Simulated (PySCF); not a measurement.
**C3H9GeP: core binding energies at several levels of theory**

Aim: compute the core binding energies of C3H9GeP (`C=C[CH2][GeH2][PH2]`) at several levels, and see how far they spread and what each costs.

The runs use PySCF 2.14.0, with density-fitted response routines of our own; the level of theory stands in each step. All values are computed, except where a source is named. Atoms count from 0, in the outputs and in this text.

### Step 1. The molecule as given

14 atoms, charge 0, multiplicity 1; geometry from: GFN2-xTB. The atoms were then displaced at random by about 0.01 Å, so the start is not that level's minimum.

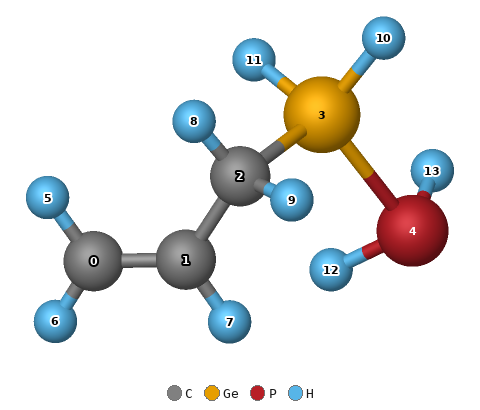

As it starts; carbon grey, germanium amber, phosphorus red, hydrogen blue, atoms numbered.

### Step 2. Optimising the geometry at PBE0-D3(BJ)/def2-SVP

The job: settings as JSON, then the geometry in Å.

```
{"job": {"xc": "PBE0", "basis": "def2-SVP", "d3": "d3bj", "grid": 1, "shake": 0.01, "kind": "geom"}, "charge": 0, "multiplicity": 1}
C     -2.135460    -0.589260    -0.521980
C     -1.150290    -0.784730     0.293980
C     -0.667990     0.193100     1.290350
Ge     1.136250     0.970100     0.717470
P      2.586540    -0.728600     0.218020
H     -2.722360     0.360400    -0.499150
H     -2.461140    -1.296680    -1.251110
H     -0.579060    -1.708580     0.242810
H     -1.367610     1.007150     1.462780
H     -0.490160    -0.303510     2.267940
H      1.636600     1.831440     1.850020
H      0.872190     1.937750    -0.416250
H      1.890110    -1.034740    -0.952320
H      3.445210     0.131070    -0.430280
```

On the command line:

```bash
> OMP_NUM_THREADS=1 python probes_run.py task.json out
```

This one command runs all jobs of the session in turn.

The program printed:

```text
step   0  E = -2537.07641059  max force = 0.047060
step   1  E = -2537.08425304  max force = 0.005833
step   2  E = -2537.08490158  max force = 0.002399
step   3  E = -2537.08500703  max force = 0.001555
step   4  E = -2537.08505789  max force = 0.001576
step   5  E = -2537.08508609  max force = 0.000947
step   6  E = -2537.08510939  max force = 0.000346
step   7  E = -2537.08512596  max force = 0.000361
step   8  E = -2537.08515166  max force = 0.000650
step   9  E = -2537.08516028  max force = 0.000539
step  10  E = -2537.08516306  max force = 0.000155
optimisation converged
```

Run time: 93 s. Hardware: 1 thread of Arm Neoverse V2, shared host; peak memory 0.53 GiB.

Step by step:

```csv
step,energy from step 0 (eV),largest force component (eV/Å)
0,0.0000,2.4199
1,-0.2134,0.2999
2,-0.2311,0.1234
3,-0.2339,0.0800
4,-0.2353,0.0810
5,-0.2361,0.0487
6,-0.2367,0.0178
7,-0.2372,0.0186
8,-0.2379,0.0334
9,-0.2381,0.0277
10,-0.2382,0.0080
```

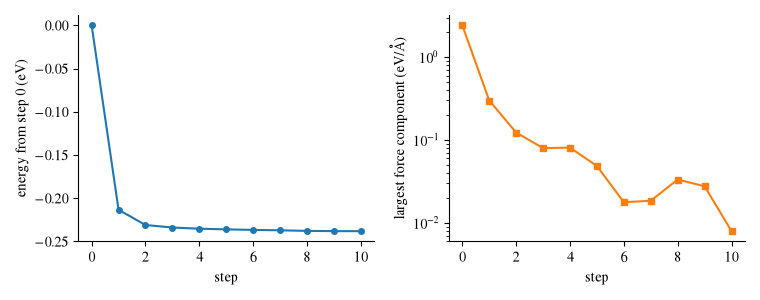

Energy and force, step by step.

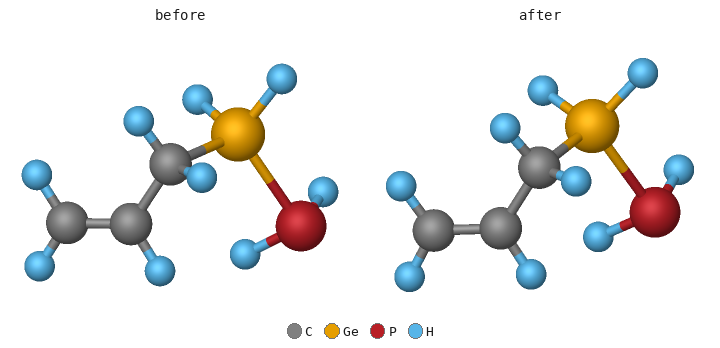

Before and after, at one scale.

Distances of close pairs at the start and the end, largest changes first:

```csv
bond,before (Å),after (Å),change (Å)
C2–Ge3,2.046,1.974,-0.072
P4–H13,1.377,1.429,+0.051
C0–C1,1.294,1.336,+0.042
Ge3–P4,2.289,2.327,+0.039
Ge3–H10,1.508,1.544,+0.035
P4–H12,1.396,1.429,+0.033
Ge3–H11,1.514,1.543,+0.029
C0–H6,1.067,1.093,+0.026
```

The final coordinates are the input of the step that follows.

```csv
at the end point,value
point group (found at 0.08 Å tolerance),C1
"rotational constants (GHz, main isotopes)","3.438, 1.501, 1.158"
dipole moment (D),0.77
```

### Step 3. X-ray photoelectron lines: SCAN, X2C

The job: settings as JSON, then the geometry in Å.

```
{"job": {"kind": "xps"}, "charge": 0, "multiplicity": 1}
C     -2.115561    -0.806226    -0.418680
C     -1.038369    -0.924359     0.362452
C     -0.582151     0.070004     1.373187
Ge     0.967661     1.098724     0.711980
P      2.551640    -0.427462    -0.048854
H     -2.785188     0.056960    -0.344116
H     -2.367241    -1.569853    -1.158550
H     -0.401736    -1.811277     0.242763
H     -1.377049     0.790681     1.621347
H     -0.263142    -0.422038     2.306017
H      1.602495     1.904197     1.865538
H      0.501504     2.066607    -0.395079
H      1.881224    -0.643763    -1.292015
H      3.412644     0.576145    -0.589471
```

With the program's defaults for keys left out, this is: delta-SCF UKS SCAN, pcX-2 on the ionised atom, pcseg-1 elsewhere, spin-free X2C.

The program printed:

```text
ground state, core basis on atom 0 (C), 163 functions
  cycle   1  E = -2555.67298681  |g| = 4.63e-01
  cycle   2  E = -2555.61733868  |g| = 6.27e-01
  cycle   3  E = -2555.73360457  |g| = 4.92e-02
  cycle   4  E = -2555.73441374  |g| = 2.41e-02
  cycle   5  E = -2555.73455783  |g| = 1.28e-02
  cycle   6  E = -2555.73460035  |g| = 4.38e-03
  cycle   7  E = -2555.73460717  |g| = 6.85e-04
  cycle   8  E = -2555.73460425  |g| = 2.14e-04
  E(ground) = -2555.89381547 Eh
hole in C 1s of atom 0
  cycle   1  E = -2544.49467214  |g| = 1.50e+00
  cycle   2  E = -2542.65440609  |g| = 2.03e+00
  cycle   3  E = -2544.75127071  |g| = 6.82e-01
  cycle   4  E = -2545.01111950  |g| = 3.68e-01
  cycle   5  E = -2545.06742185  |g| = 1.62e-01
  cycle   6  E = -2545.07928443  |g| = 4.09e-02
  cycle   7  E = -2545.08031870  |g| = 1.12e-02
  cycle   8  E = -2545.08040874  |g| = 4.54e-03
  cycle   9  E = -2545.08042332  |g| = 2.46e-03
  cycle  10  E = -2545.08042807  |g| = 1.05e-03
  cycle  11  E = -2545.08042930  |g| = 7.21e-04
  cycle  12  E = -2545.08042864  |g| = 2.68e-04
  E(ion) = -2545.23905500 Eh   <S^2> = 0.7815   hole on atom = 1.000   binding energy = 289.931 eV
ground state, core basis on atom 1 (C), 163 functions
  cycle   1  E = -2555.73488153  |g| = 6.23e-02
  cycle   2  E = -2555.73410447  |g| = 6.09e-02
  cycle   3  E = -2555.73469060  |g| = 3.91e-02
  cycle   4  E = -2555.73509983  |g| = 7.15e-03
  cycle   5  E = -2555.73511431  |g| = 6.26e-04
  cycle   6  E = -2555.73511443  |g| = 1.98e-04
  E(ground) = -2555.89437638 Eh
hole in C 1s of atom 1
  cycle   1  E = -2544.47564485  |g| = 1.51e+00
  cycle   2  E = -2542.27245315  |g| = 2.21e+00
  cycle   3  E = -2544.73093130  |g| = 6.59e-01
  cycle   4  E = -2544.96518078  |g| = 4.24e-01
  cycle   5  E = -2545.04013235  |g| = 1.70e-01
  cycle   6  E = -2545.05202975  |g| = 7.23e-02
  cycle   7  E = -2545.05543164  |g| = 1.50e-02
  cycle   8  E = -2545.05567993  |g| = 8.17e-03
  cycle   9  E = -2545.05580289  |g| = 5.80e-03
  cycle  10  E = -2545.05591379  |g| = 4.62e-03
  cycle  11  E = -2545.05599668  |g| = 2.81e-03
  cycle  12  E = -2545.05601772  |g| = 1.42e-03
  cycle  13  E = -2545.05602085  |g| = 7.69e-04
  cycle  14  E = -2545.05602179  |g| = 3.67e-04
  E(ion) = -2545.21437801 Eh   <S^2> = 0.8448   hole on atom = 1.000   binding energy = 290.618 eV
ground state, core basis on atom 2 (C), 163 functions
  cycle   1  E = -2555.73438073  |g| = 5.89e-02
  cycle   2  E = -2555.73415232  |g| = 3.53e-02
  cycle   3  E = -2555.73409211  |g| = 3.76e-02
  cycle   4  E = -2555.73447433  |g| = 8.25e-03
  cycle   5  E = -2555.73449120  |g| = 5.72e-04
  cycle   6  E = -2555.73449156  |g| = 1.78e-04
  E(ground) = -2555.89373457 Eh
hole in C 1s of atom 2
  cycle   1  E = -2544.47636772  |g| = 1.51e+00
  cycle   2  E = -2543.48194559  |g| = 1.99e+00
  cycle   3  E = -2544.94835614  |g| = 4.66e-01
  cycle   4  E = -2544.97821335  |g| = 3.79e-01
  cycle   5  E = -2545.06062256  |g| = 7.23e-02
  cycle   6  E = -2545.06284679  |g| = 2.16e-02
  cycle   7  E = -2545.06311010  |g| = 8.00e-03
  cycle   8  E = -2545.06315565  |g| = 3.16e-03
  cycle   9  E = -2545.06316463  |g| = 1.54e-03
  cycle  10  E = -2545.06317007  |g| = 1.01e-03
  cycle  11  E = -2545.06317618  |g| = 8.36e-04
  cycle  12  E = -2545.06317973  |g| = 7.04e-04
  cycle  13  E = -2545.06318461  |g| = 5.51e-04
  cycle  14  E = -2545.06318822  |g| = 3.74e-04
  E(ion) = -2545.22133860 Eh   <S^2> = 0.7723   hole on atom = 1.000   binding energy = 290.411 eV
ground state, core basis on atom 4 (P), 174 functions
  cycle   1  E = -2555.84645761  |g| = 3.40e-01
  cycle   2  E = -2555.84628309  |g| = 3.86e-02
  cycle   3  E = -2555.84574962  |g| = 5.66e-02
  cycle   4  E = -2555.84681941  |g| = 3.68e-03
  cycle   5  E = -2555.84682428  |g| = 1.96e-03
  cycle   6  E = -2555.84682386  |g| = 5.34e-04
  cycle   7  E = -2555.84682606  |g| = 1.43e-04
  E(ground) = -2555.97583148 Eh
hole in P 1s of atom 4
  cycle   1  E = -2475.68815930  |g| = 4.72e+00
  cycle   2  E = -2474.21991007  |g| = 2.50e+00
  cycle   3  E = -2470.47724532  |g| = 2.57e+00
  cycle   4  E = -2476.78619127  |g| = 3.29e-01
  cycle   5  E = -2476.80418506  |g| = 2.70e-01
  cycle   6  E = -2476.84149438  |g| = 8.41e-02
  cycle   7  E = -2476.84391974  |g| = 5.44e-02
  cycle   8  E = -2476.84563162  |g| = 6.80e-03
  cycle   9  E = -2476.84565926  |g| = 2.61e-03
  cycle  10  E = -2476.84566156  |g| = 7.63e-04
  cycle  11  E = -2476.84566382  |g| = 3.22e-04
  E(ion) = -2476.97564314 Eh   <S^2> = 0.7520   hole on atom = 1.000   binding energy = 2149.705 eV
hole in P 2p of atom 4
  cycle   1  E = -2550.42592615  |g| = 1.39e+00
  cycle   2  E = -2548.71229773  |g| = 1.68e+00
  cycle   3  E = -2550.28918175  |g| = 8.48e-01
  cycle   4  E = -2550.80384390  |g| = 1.51e-01
  cycle   5  E = -2550.81985495  |g| = 7.80e-02
  cycle   6  E = -2550.82246931  |g| = 4.45e-02
  cycle   7  E = -2550.82330508  |g| = 2.46e-02
  cycle   8  E = -2550.82365107  |g| = 3.36e-03
  cycle   9  E = -2550.82365869  |g| = 1.42e-03
  cycle  10  E = -2550.82365912  |g| = 5.15e-04
  cycle  11  E = -2550.82366025  |g| = 2.61e-04
  E(ion) = -2550.96316267 Eh   <S^2> = 0.7536   hole on atom = 1.002   binding energy = 136.402 eV
  2p3/2 = 136.169 eV   2p1/2 = 137.060 eV
```

It took 44 s on 1 thread of Arm Neoverse V2, shared host; peak memory 0.62 GiB.

The holes in one table. −ε is the ground-state orbital energy:

```csv
hole,stands for,environment,ΔSCF (eV; 2p as the shell's mean),−ε (eV),⟨S²⟩
C1s on C0,C0,terminal =CH2 carbon,289.93,273.5,0.782
C1s on C1,C1,alkene CH,290.62,274.0,0.845
C1s on C2,C2,allylic sp3 CH2 bonded to Ge,290.41,274.0,0.772
P1s on P4,P4,"phosphorus bonded to Ge, 2 H",2149.70,2092.7,0.752
P2p on P4,P4,"phosphorus bonded to Ge, 2 H",136.47,125.7,0.754
```

With the spin-orbit splitting: P4 2p3/2 136.17, 2p1/2 137.06 eV. The table gives each 2p level as the mean over the whole 2p shell (two parts 2p3/2, one part 2p1/2), which differs a little from the single hole in the log.

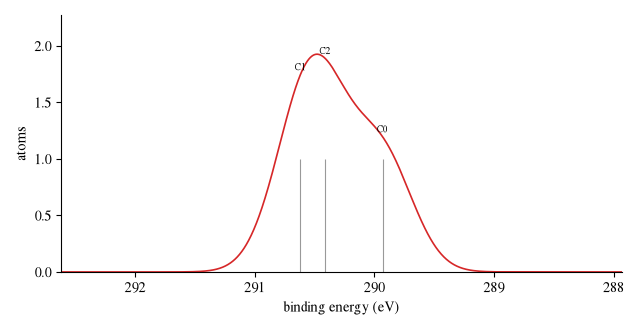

The C1s photoelectron lines, weighted by the number of atoms. Lines are broadened to a width of 0.60 eV (Gaussian).

### Step 4. Core holes by ΔSCF: B3LYP, X2C

Same as in step 3 but for these lines:

```diff
@@ -1,2 +1,2 @@
-{"job": {"kind": "xps"}, "charge": 0, "multiplicity": 1}
+{"job": {"kind": "xps", "xc": "B3LYP"}, "charge": 0, "multiplicity": 1}
 C     -2.115561    -0.806226    -0.418680
```

Method: delta-SCF UKS B3LYP, pcX-2 on the ionised atom, pcseg-1 elsewhere, spin-free X2C.

The program printed:

```text
ground state, core basis on atom 0 (C), 163 functions
  cycle   1  E = -2555.85937398  |g| = 3.78e-01
  cycle   2  E = -2555.83806776  |g| = 4.65e-01
  cycle   3  E = -2555.89973220  |g| = 2.86e-02
  cycle   4  E = -2555.89991552  |g| = 1.81e-02
  cycle   5  E = -2555.89999943  |g| = 6.56e-03
  cycle   6  E = -2555.90001198  |g| = 1.88e-03
  cycle   7  E = -2555.90001169  |g| = 3.45e-04
  E(ground) = -2555.90368136 Eh
hole in C 1s of atom 0
  cycle   1  E = -2544.66267365  |g| = 1.51e+00
  cycle   2  E = -2542.91533375  |g| = 2.02e+00
  cycle   3  E = -2544.96093507  |g| = 6.30e-01
  cycle   4  E = -2545.19596991  |g| = 2.96e-01
  cycle   5  E = -2545.23223960  |g| = 1.25e-01
  cycle   6  E = -2545.23930333  |g| = 2.77e-02
  cycle   7  E = -2545.23976672  |g| = 7.88e-03
  cycle   8  E = -2545.23981327  |g| = 2.58e-03
  cycle   9  E = -2545.23981944  |g| = 1.27e-03
  cycle  10  E = -2545.23982230  |g| = 5.48e-04
  cycle  11  E = -2545.23982151  |g| = 3.34e-04
  E(ion) = -2545.24351721 Eh   <S^2> = 0.7671   hole on atom = 1.000   binding energy = 290.078 eV
ground state, core basis on atom 1 (C), 163 functions
  cycle   1  E = -2555.90031308  |g| = 4.35e-02
  cycle   2  E = -2555.90017423  |g| = 2.88e-02
  cycle   3  E = -2555.90022812  |g| = 2.46e-02
  cycle   4  E = -2555.90038411  |g| = 3.25e-03
  cycle   5  E = -2555.90038689  |g| = 1.54e-04
  E(ground) = -2555.90406657 Eh
hole in C 1s of atom 1
  cycle   1  E = -2544.64568111  |g| = 1.52e+00
  cycle   2  E = -2542.59935200  |g| = 2.16e+00
  cycle   3  E = -2544.94387335  |g| = 6.10e-01
  cycle   4  E = -2545.15984628  |g| = 3.44e-01
  cycle   5  E = -2545.20775996  |g| = 1.22e-01
  cycle   6  E = -2545.21441120  |g| = 4.35e-02
  cycle   7  E = -2545.21555407  |g| = 8.65e-03
  cycle   8  E = -2545.21562678  |g| = 3.61e-03
  cycle   9  E = -2545.21565344  |g| = 2.20e-03
  cycle  10  E = -2545.21567608  |g| = 1.03e-03
  cycle  11  E = -2545.21567928  |g| = 4.83e-04
  E(ion) = -2545.21940213 Eh   <S^2> = 0.7796   hole on atom = 1.000   binding energy = 290.745 eV
ground state, core basis on atom 2 (C), 163 functions
  cycle   1  E = -2555.89932416  |g| = 4.23e-02
  cycle   2  E = -2555.89929342  |g| = 1.78e-02
  cycle   3  E = -2555.89931325  |g| = 1.55e-02
  cycle   4  E = -2555.89937374  |g| = 1.43e-03
  cycle   5  E = -2555.89937225  |g| = 3.69e-04
  E(ground) = -2555.90316629 Eh
hole in C 1s of atom 2
  cycle   1  E = -2544.64728766  |g| = 1.52e+00
  cycle   2  E = -2543.89098908  |g| = 1.89e+00
  cycle   3  E = -2545.16466435  |g| = 3.53e-01
  cycle   4  E = -2545.18984644  |g| = 2.59e-01
  cycle   5  E = -2545.22540944  |g| = 4.14e-02
  cycle   6  E = -2545.22618243  |g| = 9.52e-03
  cycle   7  E = -2545.22623739  |g| = 2.26e-03
  cycle   8  E = -2545.22624134  |g| = 8.88e-04
  cycle   9  E = -2545.22624062  |g| = 3.99e-04
  E(ion) = -2545.23002037 Eh   <S^2> = 0.7606   hole on atom = 1.000   binding energy = 290.431 eV
ground state, core basis on atom 4 (P), 174 functions
  cycle   1  E = -2555.99278378  |g| = 1.93e-01
  cycle   2  E = -2555.99284476  |g| = 3.74e-02
  cycle   3  E = -2555.99279490  |g| = 2.99e-02
  cycle   4  E = -2555.99297373  |g| = 1.09e-02
  cycle   5  E = -2555.99300209  |g| = 2.32e-03
  cycle   6  E = -2555.99300681  |g| = 2.47e-04
  E(ground) = -2555.99689583 Eh
hole in P 1s of atom 4
  cycle   1  E = -2475.90570421  |g| = 4.76e+00
  cycle   2  E = -2474.61161871  |g| = 2.47e+00
  cycle   3  E = -2472.24209483  |g| = 2.11e+00
  cycle   4  E = -2477.01738732  |g| = 2.62e-01
  cycle   5  E = -2477.03363934  |g| = 2.01e-01
  cycle   6  E = -2477.05503905  |g| = 5.89e-02
  cycle   7  E = -2477.05653877  |g| = 2.89e-02
  cycle   8  E = -2477.05700581  |g| = 5.66e-03
  cycle   9  E = -2477.05702291  |g| = 1.88e-03
  cycle  10  E = -2477.05702493  |g| = 2.37e-04
  E(ion) = -2477.06098381 Eh   <S^2> = 0.7518   hole on atom = 1.000   binding energy = 2147.956 eV
hole in P 2p of atom 4
  cycle   1  E = -2550.59792128  |g| = 1.37e+00
  cycle   2  E = -2549.10557713  |g| = 1.62e+00
  cycle   3  E = -2550.66989793  |g| = 6.60e-01
  cycle   4  E = -2550.97410143  |g| = 1.13e-01
  cycle   5  E = -2550.98438331  |g| = 6.71e-02
  cycle   6  E = -2550.98656119  |g| = 2.90e-02
  cycle   7  E = -2550.98696106  |g| = 1.08e-02
  cycle   8  E = -2550.98702461  |g| = 1.95e-03
  cycle   9  E = -2550.98702771  |g| = 7.98e-04
  cycle  10  E = -2550.98702764  |g| = 1.88e-04
  E(ion) = -2550.99094272 Eh   <S^2> = 0.7525   hole on atom = 1.002   binding energy = 136.219 eV
  2p3/2 = 135.984 eV   2p1/2 = 136.869 eV
```

It took 59 s on 1 thread of Arm Neoverse V2, shared host; peak memory 0.78 GiB.

Binding energies by hole, beside the orbital energy of the ground state; the difference holds orbital relaxation and, for a density functional, its self-interaction error:

```csv
hole,stands for,environment,ΔSCF (eV; 2p as the shell's mean),−ε (eV),⟨S²⟩
C1s on C0,C0,terminal =CH2 carbon,290.08,276.9,0.767
C1s on C1,C1,alkene CH,290.74,277.3,0.780
C1s on C2,C2,allylic sp3 CH2 bonded to Ge,290.43,277.3,0.761
P1s on P4,P4,"phosphorus bonded to Ge, 2 H",2147.96,2102.2,0.752
P2p on P4,P4,"phosphorus bonded to Ge, 2 H",136.28,127.9,0.752
```

With the spin-orbit splitting: P4 2p3/2 135.98, 2p1/2 136.87 eV. The table gives each 2p level as the mean over the whole 2p shell (two parts 2p3/2, one part 2p1/2), which differs a little from the single hole in the log.

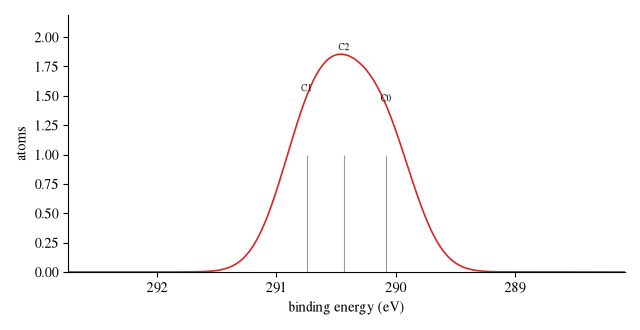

The C1s photoelectron lines, weighted by the number of atoms. Lines are broadened to a width of 0.60 eV (Gaussian).

[end of part 1 of 3]
